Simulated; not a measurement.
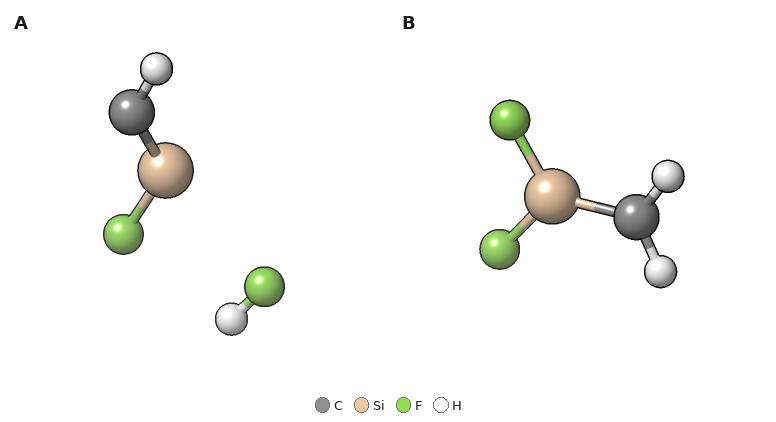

2 stationary structures of one formula. Geometries: PBE0-D4/def2-TZVP. Electronic energies: RHF-CCSD(T) (frozen core)/def2-TZVPP, without zero-point energy. No frequency run is at hand to confirm each as a minimum.

Question: Which is lowest in energy, and by how much?

Answer: B is lowest (C2v); A lies 423.2 kJ/mol above it (C1).

Give E(B) − E(A) in kJ/mol at these levels too: B3LYP-D4/def2-TZVPP; PBE0-D4/def2-TZVPP; RHF-CCSD(T) (frozen core)/def2-TZVPP; PBE0-D4/def2-TZVP; ωB97M-V/def2-TZVPP; r2SCAN-D4/def2-TZVPP; PBE-D4/def2-TZVPP.

```json
{"level": "B3LYP-D4/def2-TZVPP", "E(B) − E(A) (kJ/mol)": "−448.6"}
{"level": "PBE0-D4/def2-TZVPP", "E(B) − E(A) (kJ/mol)": "−462.2"}
{"level": "RHF-CCSD(T) (frozen core)/def2-TZVPP", "E(B) − E(A) (kJ/mol)": "−423.2"}
{"level": "PBE0-D4/def2-TZVP", "E(B) − E(A) (kJ/mol)": "−466.4"}
{"level": "ωB97M-V/def2-TZVPP", "E(B) − E(A) (kJ/mol)": "−465.9"}
{"level": "r2SCAN-D4/def2-TZVPP", "E(B) − E(A) (kJ/mol)": "−459.5"}
{"level": "PBE-D4/def2-TZVPP", "E(B) − E(A) (kJ/mol)": "−429.1"}
```

Timing: 14 timed runs behind this (inputs of 6 atoms) took 1.4 to 42 s of wall time each (median 3.3 s), on 2 threads of Arm Neoverse V2. For example: PBE-D4/def2-TZVPP (2 runs), 1.4 to 1.6 s each; CCSD(T)/def2-TZVPP (2 runs), 35 to 42 s each. This isn't a like-for-like benchmark. The hosts were shared, so the times are rough. The program was a development build.
